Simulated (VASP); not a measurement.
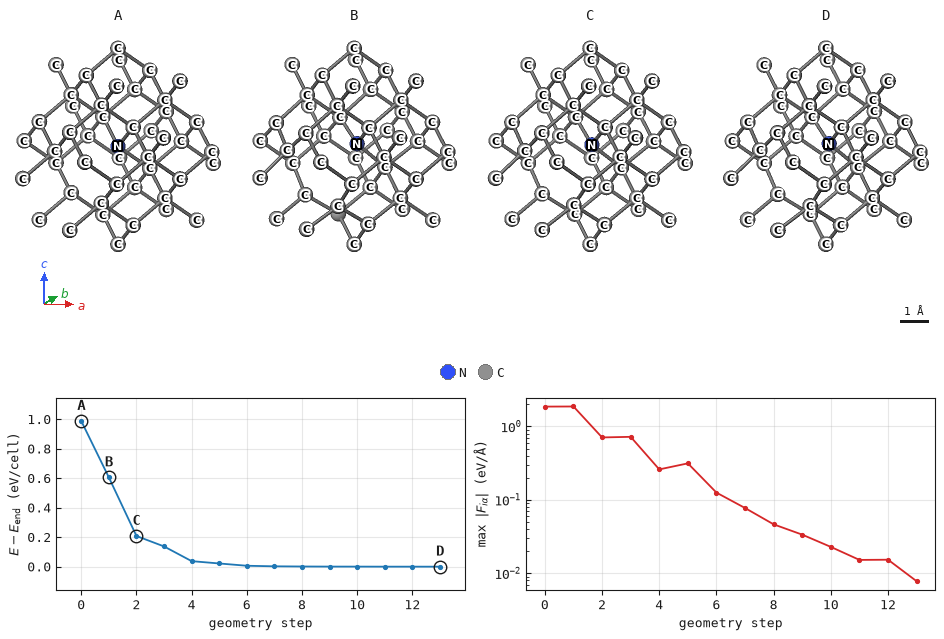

Frames of a relaxation of a defect cell of composition C62N (cell charge −1), marked on the history of the run. Style: ball-and-stick. Shown: the atoms within 4.2 Å of the atom that moves most (axes of the cell of the calculation (origin shifted)), slightly off an axis.

The run lets the atoms move in a fixed cell.

Theory: VASP 6.6.1, Kohn-Sham DFT of a periodic cell, PBE, VASP PAW PBE potentials, recommended.

The input:
```
ALGO = Normal
EDIFF = 1E-6
EDIFFG = -0.015
ENCUT = 420
FERDO = 125*1.0 1.0 0.0 0.0 16*0.0
FERWE = 128*1.0 16*0.0
GGA = PE
IBRION = 2
ISIF = 2
ISMEAR = -2
ISPIN = 2
ISYM = 0
LASPH = True
LCHARG = False
LORBIT = 11
LREAL = Auto
LUSENCCL = False
LWAVE = False
MAGMOM = 0 0 0 0 0 0 0 0 0 0 0 0 0 0 0 0 0 0 0 0 0 0 0 0 0 0 0.66 0 0 0 0 0 0 0 0 0 0 0 0 0 0 0 0 0 0.66 0 0 0 0 0 0 0 0 0 0.66 0 0 0 0 0 0 0 0
NBANDS = 144
NELECT = 254
NELM = 80
NSW = 30
PREC = Accurate
```

Launched with:
```bash
cat potpaw_PBE.64/N/POTCAR potpaw_PBE.64/C/POTCAR > POTCAR
mpirun -np 1 vasp_gam > vasp.out
```

Q: What happens along the run?

A: The largest move is that of the N atom, 0.16 Å along [1 1 1]. By element the largest moves are N 0.16 Å, C 0.12 Å. The lattice vectors keep their values. Near-neighbour distances that change, for instance: C–N 1.547 → 1.472 Å, C–C 1.547 → 1.494 Å, C–C 1.547 → 1.561 Å, C–C 1.547 → 1.535 Å. Bond angles that change, for instance: C–C–C 109.5° → 113.8°, C–N–C 109.5° → 113.5°, C–C–C 109.5° → 112.8°. The energy falls by 0.988 eV per cell of the calculation in 13 geometry steps. Largest force component: 1.9 eV/Å at the start, 0.0078 eV/Å at the end. From step 0 to 1: the N atom moves most (0.15 Å), energy −0.383 eV per cell of the calculation. From step 1 to 2: the N atom moves most (0.06 Å), energy −0.397 eV per cell of the calculation. From step 2 to 13: the N atom moves most (0.06 Å), energy −0.208 eV per cell of the calculation.

Limits of the set-up: the periodic images lie only 7.1 Å apart, so the values are limited by the cell's size; the cell is charged, on a uniform background, and energies carry no finite-size correction.

Time and hardware: the PBE relaxation behind this (63 atoms in its input) took 13 min of wall time on one NVIDIA H100 GPU, with one MPI rank of AMD EPYC 7R13 (Zen 3). The host and GPU were shared with other jobs, which can slow a run.
